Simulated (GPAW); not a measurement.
# AlFe₃C: crystal density minus free atoms

AlFe₃C in the cubic space group Pm3̄m, a = 3.765 Å. Plotted is the density by PBE in GPAW (a 550 eV cutoff and 6 × 6 × 6 k-points) minus the superposed densities of free spherical atoms, in a plane that holds the shortest Fe–C distance. The cell and the atoms were relaxed with PBE first. The run is spin-polarised and started ferromagnetic. Red marks more electrons than in the free atoms, blue fewer; grey discs hide the 0.65 Å about each nucleus in or near the plane.

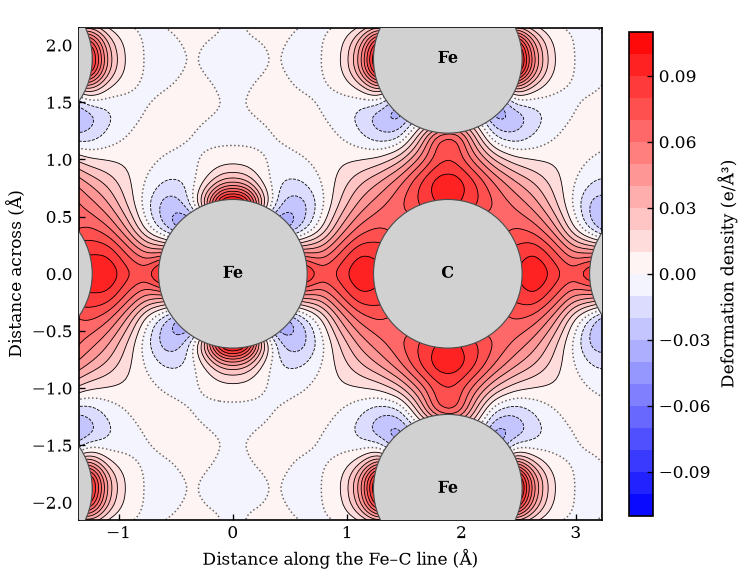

Fe and C are 1.88 Å apart. Halfway between them the deformation density is 0.087 e/Å³. Counted over the region closer to an atom than to any other, the charges are C −0.32 e, Fe +0.02 e and Al +0.27 e (positive where electrons were lost). In the whole cell, more than half an ångström from the nuclei, the deformation density runs from −0.111 to 0.201 e/Å³. The run says nothing on whether this crystal structure is the stable one.

Unless a measurement is named, the values are calculated.

Measured cost: 15 s on 4 MPI ranks of AMD EPYC 9R14 (Zen 4), shared host (GPAW, SCF and density, PBE, spin-polarised, AlFe3C, 5 atoms, k-mesh 6×6×6, cutoff 550 eV).
